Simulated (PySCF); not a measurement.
**Frequency calculation, with input and output: BH₂F₃**

- system: BH₂F₃
- method: RKS PBE0-D4/def2-TZVP, density fitting (PySCF 2.14.0)

The geometry is the product side of a reaction. The reaction was set up to form B1–H6 and F2–H5 and to break B1–F2 and H5–H6 (atoms counted from 1 in the order of the input); sticks are drawn by distance alone. The geometry comes from this level: PBE0-D4/def2-TZVP.

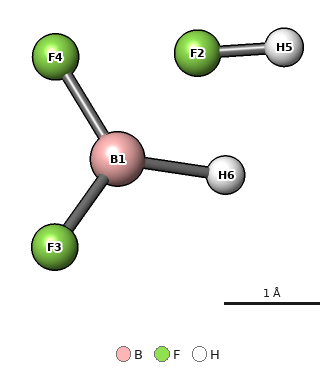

**Figure 1.** The structure (ball-and-stick view, seen at a tilt; atoms are numbered from 1 in the order of the input).

Input
```python
import json, numpy as np
from pyscf import gto, scf, dft, mp, cc
EV, BOHR = 27.211386245988, 0.529177210903
mol = gto.M(atom="""
B -0.296386 -0.250097 -0.848069
F 0.869637 0.079819 1.420815
F 0.529739 -1.205968 -1.210753
F -1.438335 -0.591226 -0.293241
H 1.217854 0.912272 1.608876
H -0.057209 0.890397 -1.099485
""", basis="def2-tzvp", charge=0, spin=0, max_memory=7225, verbose=0)
def mean_field(mol, dm=None):
    mf = dft.RKS(mol, xc="pbe0").density_fit()
    mf.conv_tol = 1e-9; mf.grids.level = 4
    mf.kernel(dm0=dm)
    if not mf.converged: mf = mf.newton().run(mf.mo_coeff, mf.mo_occ)
    assert mf.converged
    return mf
def d4(mol):
    from pyscf.dispersion.dftd4 import DFTD4Dispersion
    real = gto.M(atom=[(mol.atom_pure_symbol(i), mol.atom_coord(i)) for i in range(6)], unit='B', charge=mol.charge, spin=None, basis='def2-svp', verbose=0)
    r = DFTD4Dispersion(real, xc="pbe0", atm=True).get_dispersion(grad=True); return r["energy"], r["gradient"]
def energy_and_gradient(mol, dm=None):
    mf = mean_field(mol, dm); e, g = d4(mol)
    return mf, (mf.e_tot + e) * EV, (mf.nuc_grad_method().kernel()[:6] + g) * EV / BOHR
out = {}
from pyscf.hessian import thermo
mf = mean_field(mol); n = mol.natm; h = mf.Hessian().kernel(); x0 = mol.atom_coords()
for i in range(n):
    for a in range(3):
        g = []
        for s in (1, -1):
            x = x0.copy(); x[i, a] += s * 0.005; g.append(d4(mol.set_geom_(x, unit='B', inplace=False))[1])
        h[i, :, a, :] += (g[0] - g[1]) / 0.01
for i in range(n): h[i, i] -= h[i].sum(0)  # translational sum rule: the analytic Hessian lacks the grid's response
w = thermo.harmonic_analysis(mol, h, imaginary_freq=False)['freq_wavenumber']; r = w[w > 0] * 1.239842e-4; T = [298.15, 498.15, 698.15, 898.15]
print("Vibrations: " + " ".join(f"{a:.2f}" for a in w) + f" cm⁻¹, zero-point energy {r.sum() / 2:.6f} eV")
A = [r.sum() / 2 + 8.617333e-5 * t * np.log(1 - np.exp(-r / 8.617333e-5 / t)).sum() for t in T]
out.update(energy=(mf.e_tot + d4(mol)[0]) * EV, converged=True, hessian=(h.transpose(0, 2, 1, 3).reshape(3 * n, -1) * EV / BOHR**2).round(5).tolist(), temperatures=T, free_energy=A)
out['s2'] = mf.spin_square()[0]; out['nelec'] = mol.nelec
print(f"Total energy {out['energy']:.6f} eV, <S^2> {out['s2']:.4f}")
json.dump(out, open("out.json", "w"), default=float)
```

Run on 4 threads of AMD EPYC, 23 GiB of memory available, shared host.

Run as:
```bash
OMP_NUM_THREADS=4 python run.py
```

Output
```
Vibrations: -92.72 85.41 90.91 159.36 264.97 539.91 925.86 1088.19 1182.61 1442.22 2676.52 4129.82 cm⁻¹, zero-point energy 0.780219 eV
Total energy -8857.784260 eV, <S^2> 0.0000
```

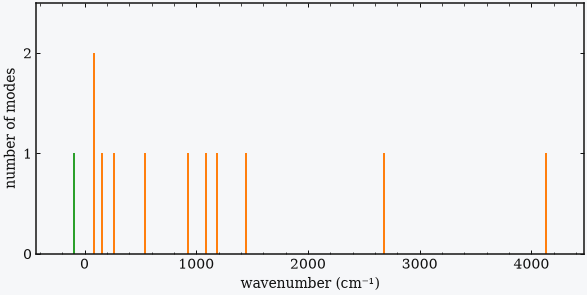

**Figure 2.** Harmonic vibrational wavenumbers from the force constants; neighbouring modes closer than 19 cm⁻¹ are counted in one stick, and imaginary ones are drawn at negative wavenumbers. 12 modes from 93i to 4130 cm⁻¹, 1 imaginary beyond 8i (93i cm⁻¹): not a clean minimum; so soft a mode can be a shallow saddle, an incomplete relaxation or noise of the force constants.

Key numbers

```tsv
quantity	value
outcome	converged
total energy	−8857.7843 eV
wall time	54 s (CPU time 3.1 min)
peak memory	1.8 GiB
```
